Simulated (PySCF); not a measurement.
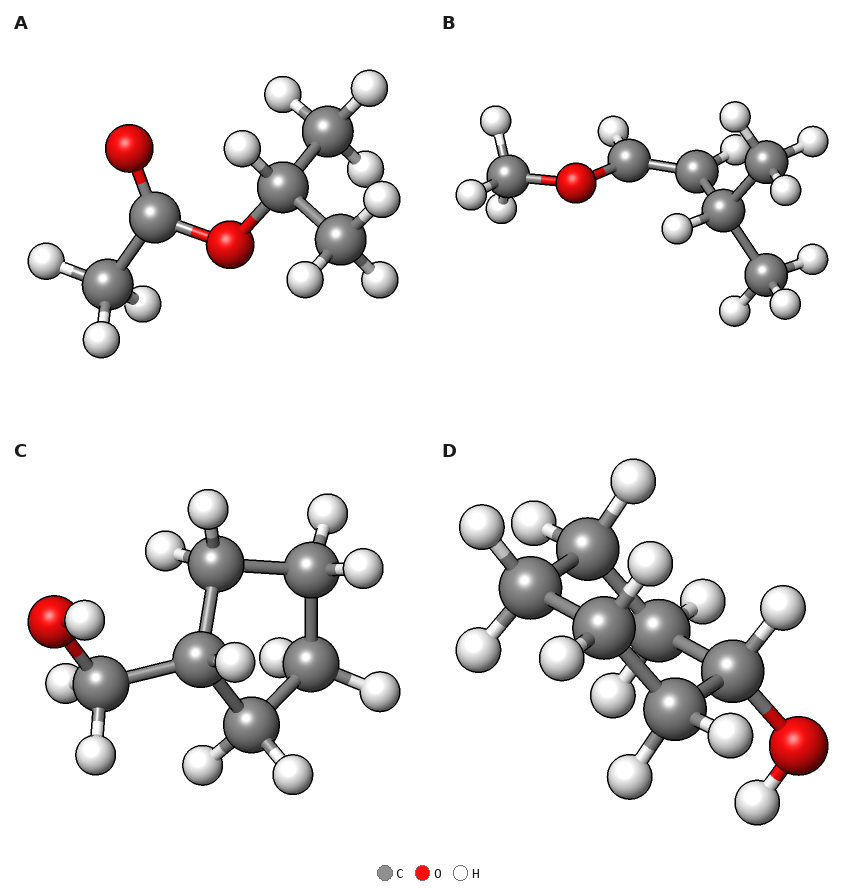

Source: calculation with PySCF.

Question: Match each picture to its SMILES.
(1) CO/C=C\C(C)C
(2) OC1CCCCC1
(3) CC(=O)OC(C)C
(4) OCC1CCCC1

Answer: A is (3), B is (1), C is (4), D is (2).

Time and hardware: 4 timed runs behind this (inputs of 17 to 19 atoms) needed 42 to 65 s of wall time each, on one thread (processor not recorded).
